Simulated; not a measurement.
# Run report: SiHClO2, geometry relaxation

- system: SiHClO2
- method: r2SCAN/def2-SVP, RKS

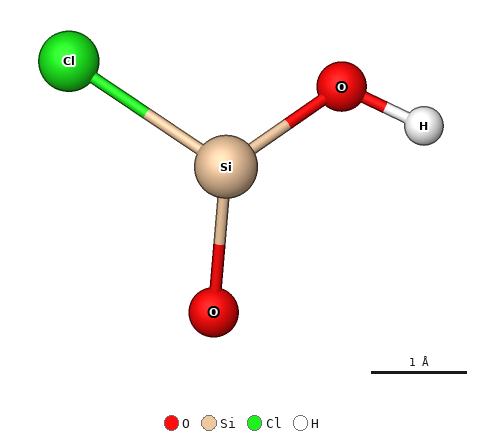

**Figure 1.** The starting structure (ball-and-stick view, seen on its broad side). Bond lengths as drawn: Cl–Si 2.01 Å, H–O 0.96 Å and O–Si 1.62 to 1.65 Å.

Results in brief:

| quantity | value |
| --- | --- |
| outcome | converged |
| total energy | −900.357004 hartree |
| basis functions | 69 |
| largest force | 0.008 eV/Å |
| SCF solution under orbital rotations | stable |
| dipole moment | 2.71 D |
| hardware | 1 thread of Arm Neoverse V1, 24 GiB of memory available, shared host |
| wall time | 30 s |
| peak memory | 0.14 GiB |

The input:
```yaml
basis:
  gaussian:
    orbitals: def2-SVP
crystal:
  periodic: [false, false, false]
  atoms:
    - {symbol: O, position_ang: [-1.226100, 0.180900, 1.211600]}
    - {symbol: Si, position_ang: [-0.270900, 0.041200, -0.123700]}
    - {symbol: O, position_ang: [1.051900, -0.855800, 0.114900]}
    - {symbol: Cl, position_ang: [-1.218400, -0.789200, -1.696000]}
    - {symbol: H, position_ang: [1.594100, -0.653200, 0.881200]}
hamiltonian:
  xc: {name: r2SCAN}
relax: {}
```

Launch command:
```bash
dft run molecule.yaml --threads 1 --pin off --max-ram 3480MiB --events-out events.jsonl --progress --plain --runs-dir runs
```

Output:
```
The last accepted step is kept in runs//last_step.txt (removed where the run ends without a failure and the disk answers)
Functional definition: r2SCAN
  name "r2SCAN"
  parameter k0 = 0.174
  parameter k1 = 0.065
  parameter a1 = 4.9479
  exchange = r2scan_x(k0 = k0, k1 = k1, a1 = a1)
  correlation = r2scan_c
735 factors; their error is unknown
mean field evaluation 1: about -24486.1001 eV, gradient 7.9e1 eV
mean field evaluation 2: about -24335.5258 eV, gradient 2.1e2 eV
mean field evaluation 4: about -24495.0841 eV, gradient 4.3e1 eV
mean field evaluation 8: about -24498.7428 eV, gradient 9.7e-2 eV
mean field evaluation 16: about -24498.6925 eV, gradient 3.0e-5 eV
mean field -24498.69248858 eV, -900.3103431450 hartree, gradient 3.0e-5 eV, S^2 0.000000; 0 other end points of the search recorded, 0 dependent functions left out
the calculation of the forces begins
reference -24498.69249503 eV, -900.3103433820 hartree; 24, 24 occupied and 45, 45 virtual orbitals, 735 factors
relax step   1: F+E_penalty+E_count = -24498.69248858 eV  Δ(F+E_penalty+E_count) = +0.000e0 eV  max|allowed force component| = 4.716e0 eV/Å  Δτ_max = 0.0000 Å  (28 SCF iters, accepted)
these checks for a lower state are left out or cut short: starts, cluster_reference, orbital_swaps, neighbouring_geometries, increment
735 factors; their error is unknown
mean field -24499.45492709 eV, -900.3383622435 hartree, gradient 2.2e-5 eV, S^2 0.000000; 0 other end points of the search recorded, 0 dependent functions left out
the calculation of the forces begins
reference -24499.45493355 eV, -900.3383624809 hartree; 24, 24 occupied and 45, 45 virtual orbitals, 735 factors
relax step   2: F+E_penalty+E_count = -24499.45492709 eV  Δ(F+E_penalty+E_count) = -7.624e-1 eV  max|allowed force component| = 4.025e0 eV/Å  Δτ_max = 0.1947 Å  (33 SCF iters, accepted)
these checks for a lower state are left out or cut short: starts, cluster_reference, orbital_swaps, neighbouring_geometries, increment
735 factors; their error is unknown
mean field -24499.68941190 eV, -900.3469794013 hartree, gradient 8.9e-5 eV, S^2 0.000000; 0 other end points of the search recorded, 0 dependent functions left out
the calculation of the forces begins
reference -24499.68941822 eV, -900.3469796338 hartree; 24, 24 occupied and 45, 45 virtual orbitals, 735 factors
relax step   3: F+E_penalty+E_count = -24499.68941190 eV  Δ(F+E_penalty+E_count) = -2.345e-1 eV  max|allowed force component| = 3.011e0 eV/Å  Δτ_max = 0.1950 Å  (32 SCF iters, accepted)
these checks for a lower state are left out or cut short: starts, cluster_reference, orbital_swaps, neighbouring_geometries, increment
735 factors; their error is unknown
mean field evaluation 32: about -24499.8786 eV, gradient 1.0e-1 eV
mean field -24499.82861863 eV, -900.3520951545 hartree, gradient 1.6e-5 eV, S^2 0.000000; 0 other end points of the search recorded, 0 dependent functions left out
the calculation of the forces begins
reference -24499.82862503 eV, -900.3520953894 hartree; 24, 24 occupied and 45, 45 virtual orbitals, 735 factors
relax step   4: F+E_penalty+E_count = -24499.82861863 eV  Δ(F+E_penalty+E_count) = -1.392e-1 eV  max|allowed force component| = 1.932e0 eV/Å  Δτ_max = 0.0612 Å  (29 SCF iters, accepted)
these checks for a lower state are left out or cut short: starts, cluster_reference, orbital_swaps, neighbouring_geometries, increment
735 factors; their error is unknown
mean field -24499.91419110 eV, -900.3552398845 hartree, gradient 1.7e-5 eV, S^2 0.000000; 0 other end points of the search recorded, 0 dependent functions left out
the calculation of the forces begins
reference -24499.91419748 eV, -900.3552401190 hartree; 24, 24 occupied and 45, 45 virtual orbitals, 735 factors
relax step   5: F+E_penalty+E_count = -24499.91419110 eV  Δ(F+E_penalty+E_count) = -8.557e-2 eV  max|allowed force component| = 1.063e0 eV/Å  Δτ_max = 0.0267 Å  (29 SCF iters, accepted)
these checks for a lower state are left out or cut short: starts, cluster_reference, orbital_swaps, neighbouring_geometries, increment
735 factors; their error is unknown
mean field -24499.96124396 eV, -900.3569690452 hartree, gradient 2.2e-5 eV, S^2 0.000000; 0 other end points of the search recorded, 0 dependent functions left out
the calculation of the forces begins
reference -24499.96125028 eV, -900.3569692777 hartree; 24, 24 occupied and 45, 45 virtual orbitals, 735 factors
relax step   6: F+E_penalty+E_count = -24499.96124396 eV  Δ(F+E_penalty+E_count) = -4.705e-2 eV  max|allowed force component| = 1.297e-1 eV/Å  Δτ_max = 0.0328 Å  (29 SCF iters, accepted)
these checks for a lower state are left out or cut short: starts, cluster_reference, orbital_swaps, neighbouring_geometries, increment
735 factors; their error is unknown
mean field -24499.96211903 eV, -900.3570012034 hartree, gradient 1.6e-5 eV, S^2 0.000000; 0 other end points of the search recorded, 0 dependent functions left out
the calculation of the forces begins
reference -24499.96212535 eV, -900.3570014358 hartree; 24, 24 occupied and 45, 45 virtual orbitals, 735 factors
relax step   7: F+E_penalty+E_count = -24499.96211903 eV  Δ(F+E_penalty+E_count) = -8.751e-4 eV  max|allowed force component| = 4.745e-2 eV/Å  Δτ_max = 0.0073 Å  (30 SCF iters, accepted)
these checks for a lower state are left out or cut short: starts, cluster_reference, orbital_swaps, neighbouring_geometries, increment
735 factors; their error is unknown
mean field evaluation 64: about -24499.9622 eV, gradient 1.9e-5 eV
mean field -24499.96218781 eV, -900.3570037311 hartree, gradient 1.9e-5 eV, S^2 0.000000; 0 other end points of the search recorded, 0 dependent functions left out
the calculation of the forces begins
reference -24499.96219413 eV, -900.3570039634 hartree; 24, 24 occupied and 45, 45 virtual orbitals, 735 factors
relax step   8: F+E_penalty+E_count = -24499.96218781 eV  Δ(F+E_penalty+E_count) = -6.878e-5 eV  max|allowed force component| = 6.278e-3 eV/Å  Δτ_max = 0.0022 Å  (23 SCF iters, accepted)
```

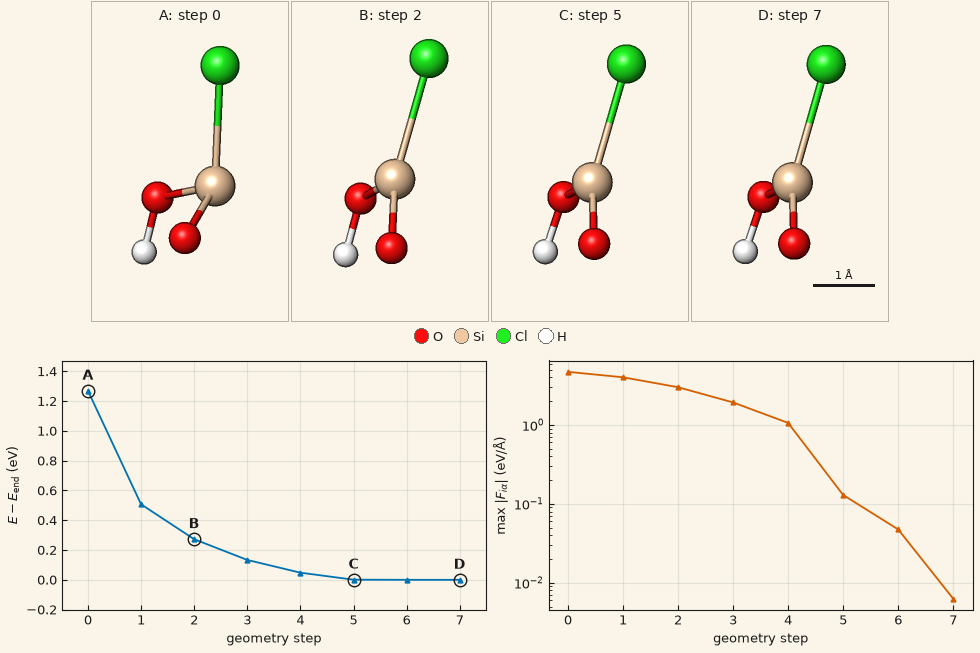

**Figure 2.** Frames of the relaxation (ball-and-stick view, seen at an oblique angle) above the curves, on which the letters mark them (the first geometry is step 0 here and step 1 in the log).

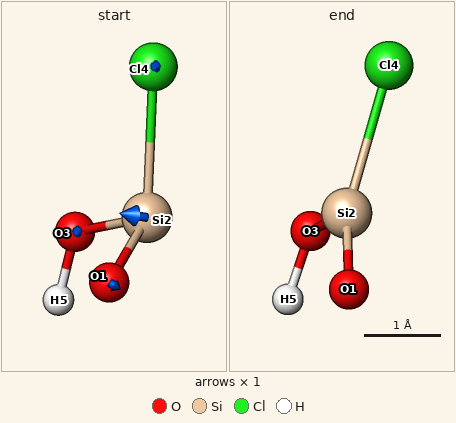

**Figure 3.** Before (left) and after (right) the relaxation, at one scale (ball-and-stick view, seen at an oblique angle). The blue arrows give the displacements, at true length. The atom that moves furthest after the best rigid fit is Si2 (0.41 Å). Largest moves by element: Si 0.41 Å, O 0.18 Å, Cl 0.13 Å, H 0.02 Å. Among the contacts that change: O1–Si2 1.648 → 1.528 Å, Si2–O3 1.616 → 1.635 Å, Si2–Cl4 2.015 → 2.027 Å, O3–H5 0.960 → 0.969 Å. Among the angles that change: O1–Si2–O3 113.7° → 128.5°, O1–Si2–Cl4 113.2° → 126.8°, Si2–O3–H5 117.6° → 114.4°. The energy falls by 1.270 eV in 7 geometry steps. The largest force component goes from 4.7 to 0.0063 eV/Å. (Atoms are counted from 1 in the order of the input.)

```
735 factors; their error is unknown
mean field -24499.96218781 eV, -900.3570037311 hartree, gradient 1.9e-5 eV, S^2 0.000000; 1 other end points of the search recorded, 0 dependent functions left out
the calculation of the forces begins
reference -24499.96219413 eV, -900.3570039634 hartree; 24, 24 occupied and 45, 45 virtual orbitals, 735 factors
Total energy: -24499.96219413 eV, -900.3570039634 hartree
Atom 0 at    -1.203393     0.366370     1.211202 Å, force     0.000801     0.000305     0.001521 eV/Å
Atom 1 at    -0.436482    -0.287662     0.063224 Å, force     0.003232    -0.003328    -0.006278 eV/Å
Atom 2 at     1.120223    -0.787003     0.033845 Å, force    -0.004184     0.000326    -0.002499 eV/Å
Atom 3 at    -1.152096    -0.727139    -1.781390 Å, force    -0.000466     0.001151     0.002666 eV/Å
Atom 4 at     1.602348    -0.640666     0.861119 Å, force     0.000617     0.001545     0.004591 eV/Å
Dipole moment:     0.519497    -0.198964    -0.099592 e Å
```

Trajectory as extended XYZ (Å, eV, eV/Å), 8 frames, from step=1 to step=8:
```
5
Properties=species:S:1:pos:R:3:forces:R:3 step=1 energy=-24498.69249
O    -1.2261    0.1809    1.2116    2.2393   1.0829  -3.0817
Si   -0.2709    0.0412   -0.1237   -3.8942  -1.5013   4.7163
O     1.0519   -0.8558    0.1149    1.4208   0.0571  -0.9742
Cl   -1.2184   -0.7892   -1.6960    0.1157   0.3039  -1.0107
H     1.5941   -0.6532    0.8812    0.1184   0.0573   0.3504
5
Properties=species:S:1:pos:R:3:forces:R:3 step=2 energy=-24499.45493
O    -1.1936    0.2722    1.2648    1.7362  -0.1384  -3.2421
Si   -0.3653   -0.1204   -0.0699   -2.0857  -0.6131   4.0253
O     1.1024   -0.8412    0.1037    0.0600   0.3148  -1.0194
Cl   -1.2209   -0.7597   -1.8075    0.3985   0.3534   0.0443
H     1.6079   -0.6270    0.8968   -0.1090   0.0834   0.1918
5
Properties=species:S:1:pos:R:3:forces:R:3 step=3 energy=-24499.68941
O    -1.1650    0.3553    1.2898    1.2179  -1.2398  -3.0110
Si   -0.4543   -0.2804   -0.0027   -0.0799   0.6439   2.8527
O     1.1445   -0.8139    0.0761   -1.3036   0.3354  -0.6923
Cl   -1.2035   -0.7266   -1.8785    0.4449   0.2102   0.8548
H     1.6088   -0.6106    0.9034   -0.2793   0.0503  -0.0043
5
Properties=species:S:1:pos:R:3:forces:R:3 step=4 energy=-24499.82862
O    -1.2156    0.3739    1.2695    0.9686  -0.8766  -1.9319
Si   -0.4604   -0.2701    0.0467   -0.3136   0.3810   1.4264
O     1.1124   -0.8029    0.0395    0.2232   0.4764   1.1067
Cl   -1.1553   -0.7364   -1.8420    0.2183   0.2290   0.7373
H     1.6496   -0.6407    0.8744   -1.0965  -0.2098  -1.3385
5
Properties=species:S:1:pos:R:3:forces:R:3 step=5 energy=-24499.91419
O    -1.2103    0.3654    1.2451    0.4040  -0.3229  -0.8884
Si   -0.4505   -0.2639    0.0538   -0.2264   0.0177   0.5765
O     1.1026   -0.7982    0.0394    0.5615   0.2920   0.9094
Cl   -1.1493   -0.7373   -1.8160    0.1232   0.1809   0.4653
H     1.6380   -0.6421    0.8659   -0.8623  -0.1677  -1.0628
5
Properties=species:S:1:pos:R:3:forces:R:3 step=6 energy=-24499.96124
O    -1.1999    0.3674    1.2140   -0.0430  -0.0021  -0.0051
Si   -0.4405   -0.2907    0.0636    0.0283  -0.0022  -0.0768
O     1.1174   -0.7857    0.0385    0.0045  -0.0292  -0.0550
Cl   -1.1537   -0.7272   -1.7894    0.0445   0.0227   0.1297
H     1.6072   -0.6399    0.8613   -0.0343   0.0107   0.0072
5
Properties=species:S:1:pos:R:3:forces:R:3 step=7 energy=-24499.96212
O    -1.2047    0.3666    1.2106   -0.0036   0.0065   0.0141
Si   -0.4361   -0.2874    0.0641   -0.0282  -0.0089  -0.0474
O     1.1197   -0.7866    0.0348    0.0187  -0.0093  -0.0103
Cl   -1.1528   -0.7272   -1.7821    0.0158   0.0080   0.0356
H     1.6044   -0.6414    0.8606   -0.0027   0.0036   0.0080
5
Properties=species:S:1:pos:R:3:forces:R:3 step=8 energy=-24499.96219
O    -1.2034    0.3664    1.2112    0.0008   0.0003   0.0015
Si   -0.4365   -0.2877    0.0632    0.0032  -0.0033  -0.0063
O     1.1202   -0.7870    0.0338   -0.0042   0.0003  -0.0025
Cl   -1.1521   -0.7271   -1.7814   -0.0005   0.0012   0.0027
H     1.6023   -0.6407    0.8611    0.0006   0.0015   0.0046
```
